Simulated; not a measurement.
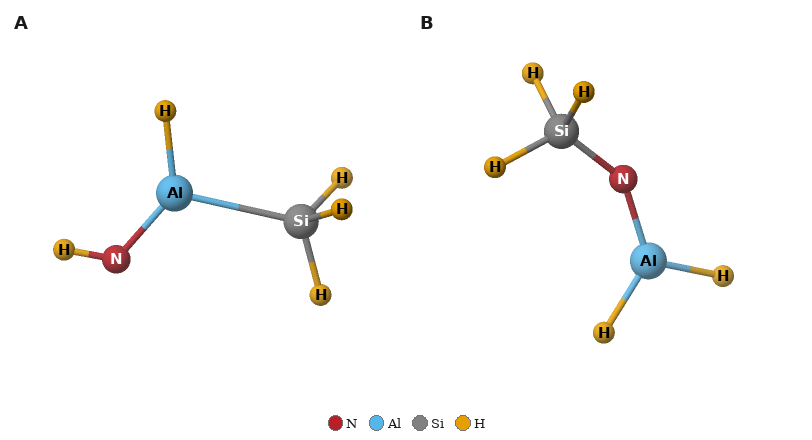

2 stationary structures of one formula. State: charge −1, singlet. Geometries: PBE0-D4/def2-TZVPD. Electronic energies: RHF-CCSD(T) (frozen core)/def2-TZVPPD, without zero-point energy. No frequency run is at hand to confirm each as a minimum. Each is one conformer, not always the lowest.

Rank them by energy, lowest first.

B is lowest (Cs); A lies 105.0 kJ/mol above it (Cs).

Give E(B) − E(A) in kJ/mol at these levels too: PBE0-D4/def2-TZVPD; RHF-CCSD(T) (frozen core)/def2-TZVPPD; B3LYP-D4/def2-TZVPPD; ωB97M-V/def2-TZVPPD; PBE-D4/def2-TZVPPD; PBE0-D4/def2-TZVPPD; r2SCAN-D4/def2-TZVPPD.

```json
{"level": "PBE0-D4/def2-TZVPD", "E(B) − E(A) (kJ/mol)": "−101.4"}
{"level": "RHF-CCSD(T) (frozen core)/def2-TZVPPD", "E(B) − E(A) (kJ/mol)": "−105.0"}
{"level": "B3LYP-D4/def2-TZVPPD", "E(B) − E(A) (kJ/mol)": "−109.9"}
{"level": "ωB97M-V/def2-TZVPPD", "E(B) − E(A) (kJ/mol)": "−116.4"}
{"level": "PBE-D4/def2-TZVPPD", "E(B) − E(A) (kJ/mol)": "−84.9"}
{"level": "PBE0-D4/def2-TZVPPD", "E(B) − E(A) (kJ/mol)": "−99.8"}
{"level": "r2SCAN-D4/def2-TZVPPD", "E(B) − E(A) (kJ/mol)": "−106.2"}
```

Timing: 14 timed runs behind this (inputs of 8 atoms) took 2.6 to 65 s of wall time each (median 5.5 s), on 2 threads of Arm Neoverse V1. Among them: PBE-D4/def2-TZVPPD (2 runs), 2.6 to 2.8 s each; CCSD(T)/def2-TZVPPD (2 runs), 57 to 65 s each. Each time covers all that its run computed. The hosts were shared, so the times are rough. The program was a development build.
